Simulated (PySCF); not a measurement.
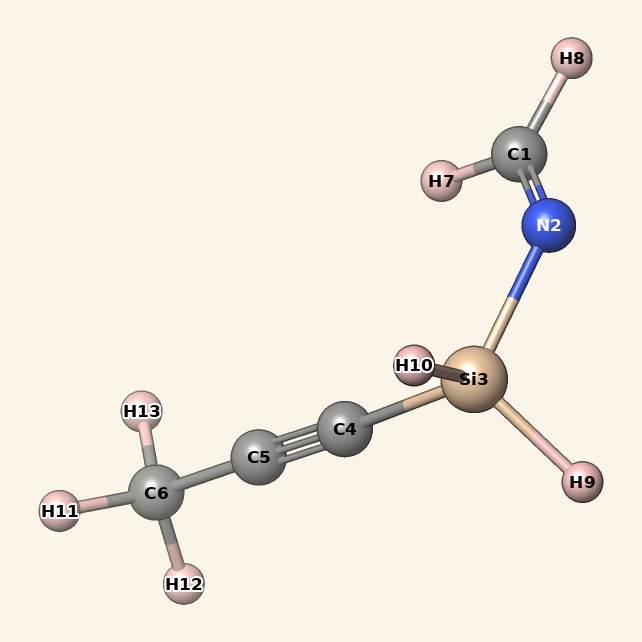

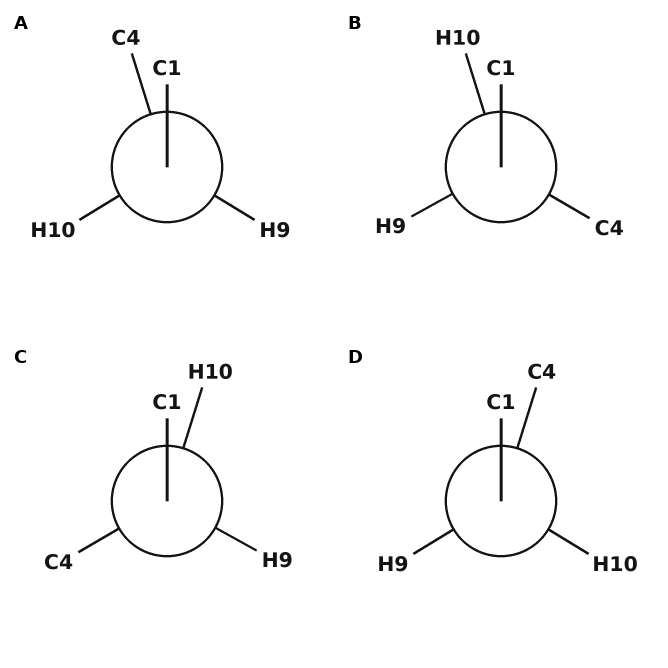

Depth is shown by fading: the farther an atom, the more it takes the colour of the background. Bonds that would overlap in a projection are set slightly apart. The computed structure is the end point of a PBE0-D3(BJ)/def2-SVP optimisation. No frequency run is at hand to confirm it as a minimum.

**Which Newman projection shows the view along N2–Si3, with N2 in front?**

A. The torsion angle C1–N2–Si3–C4 is 0°, synperiplanar (eclipsed).

Cost: the PBE0-D3(BJ)/def2-SVP geometry optimisation behind this (13 atoms in its input) took 36 s of wall time on one thread of Arm Neoverse V2, with a peak memory of 0.51 GiB. The host was shared with other jobs.
